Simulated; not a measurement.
C3H9N···CS2 (SMILES CN(C)C.S=C=S)

Input

```
crystal:
  periodic: [false, false, false]
  atoms:
    - {symbol: C, position_ang: [-0.991703, -0.966012, -0.971254]}
    - {symbol: N, position_ang: [-0.074407, 0.038472, -0.491001]}
    - {symbol: C, position_ang: [-0.595932, 1.370242, -0.679344]}
    - {symbol: C, position_ang: [1.234137, -0.109287, -1.080029]}
    - {symbol: H, position_ang: [-0.596928, -1.962186, -0.758710]}
    - {symbol: H, position_ang: [-1.952931, -0.865705, -0.461971]}
    - {symbol: H, position_ang: [-1.172489, -0.894998, -2.059604]}
    - {symbol: H, position_ang: [-1.557683, 1.468414, -0.170619]}
    - {symbol: H, position_ang: [-0.745208, 1.624605, -1.744802]}
    - {symbol: H, position_ang: [0.091497, 2.102919, -0.250284]}
    - {symbol: H, position_ang: [1.626924, -1.106395, -0.868165]}
    - {symbol: H, position_ang: [1.920264, 0.624312, -0.650451]}
    - {symbol: H, position_ang: [1.227897, 0.029797, -2.176754]}
    - {symbol: S, position_ang: [0.744180, -0.593325, 5.650377]}
    - {symbol: C, position_ang: [0.528675, -0.451576, 4.120454]}
    - {symbol: S, position_ang: [0.313809, -0.309376, 2.592055]}
basis:
  gaussian: {orbitals: "def2-TZVPPD.json"}
hamiltonian: {xc: pbe0, dispersion: d4}
output: {orbitals: {seedname: orbitals}}
```

Command:

```sh
dft run in.yaml --threads 2 --pin off --events-out ev --progress --plain --max-ram 22528MiB --backend cuda --devices 0, --max-vram 18GiB
```

Geometry: PBE0-D4/def2-TZVP.

Theory: RKS PBE0-D4/def2-TZVPPD.

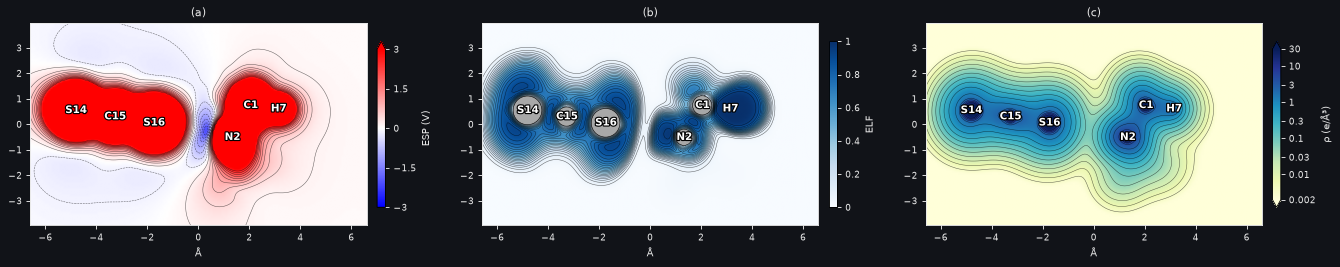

Figure 1. (a) electrostatic potential; (b) electron localisation function; (c) total electron density on the plane of atoms N2, C1 and H7. Grey discs cover the atomic cores in the ELF map.

Q: What does the map show?

A:
- The section cuts through C, N, H and S sites.
- S16···N2 (3.13 Å): the density falls to about 0.08 e/Å³ on the way; the ELF dips to about 0.05 between them (a weak contact between the two molecules).
- C–N (1.44 Å): the density is about 2 e/Å³ at the midpoint; the ELF peaks at about 0.95 between the atoms; localised, covalent bonding.
- C–S (1.55 Å): the density is about 1.8 e/Å³ at the midpoint; the ELF peaks at about 0.90 between the atoms, as expected for a covalent bond.
- C–H (1.11 Å): ρ at the midpoint is about 1.9 e/Å³; the ELF climbs to about 1 towards the hydrogen, as it does in any bond to H; an ordinary covalent bond to hydrogen.
- The ELF also peaks beside S16 and S14, away from the bonds: lone-pair regions.
- Outside the dense part of the complex the potential is most negative (−1.4 V) near N2.

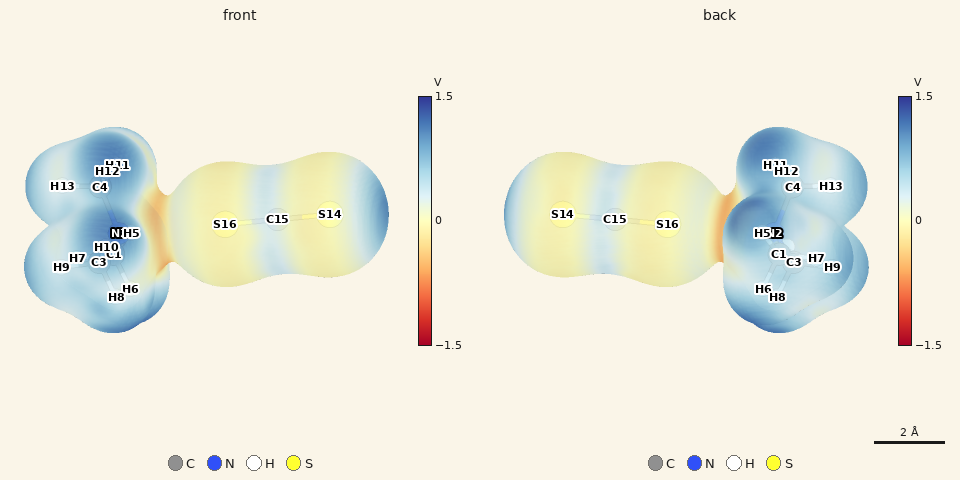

Figure 2. The molecular electrostatic potential painted on the density surface at 0.004 e/bohr³, seen from the front and from behind; red is negative and blue positive.

Q: Which sites attract a positive test charge, and which a negative one?

A: A positive charge is drawn to the negative regions and a negative charge to the positive ones. The most negative region (about −0.5 V, or −12 kcal/mol for a unit charge) lies over the gap between the two molecules, near N2, C4 and S16, the most positive (about +1.2 V, or +28 kcal/mol for a unit charge) over the H atoms.

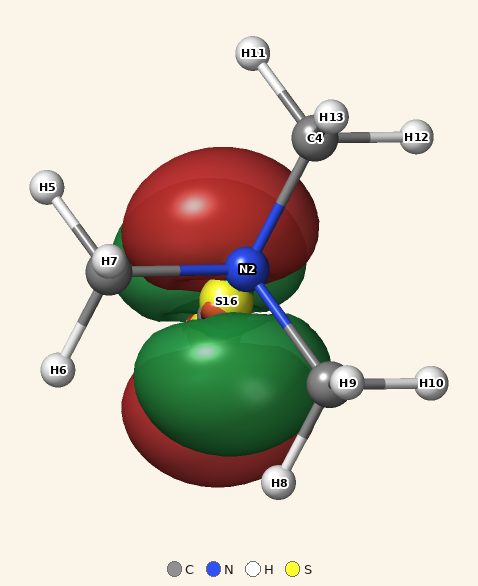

Figure 3. The HOMO−1 at ±0.15 Å⁻³ᐟ² (green and red are the two phases), seen at an oblique angle.

Q: Describe this orbital and give its energy.

A: It lies mainly on S14 (about 45 %) and S16 (about 45 %); largely a combination of lone pairs on S14 and S16. Its energy is −7.55 eV.

Time and hardware: the PBE0-D4/def2-TZVPPD run behind this (16 atoms in its input) took 3.6 s of wall time on one NVIDIA H100 GPU, with 2 threads of AMD EPYC 7R13. The host and GPU were shared with other jobs. The program was a development build.
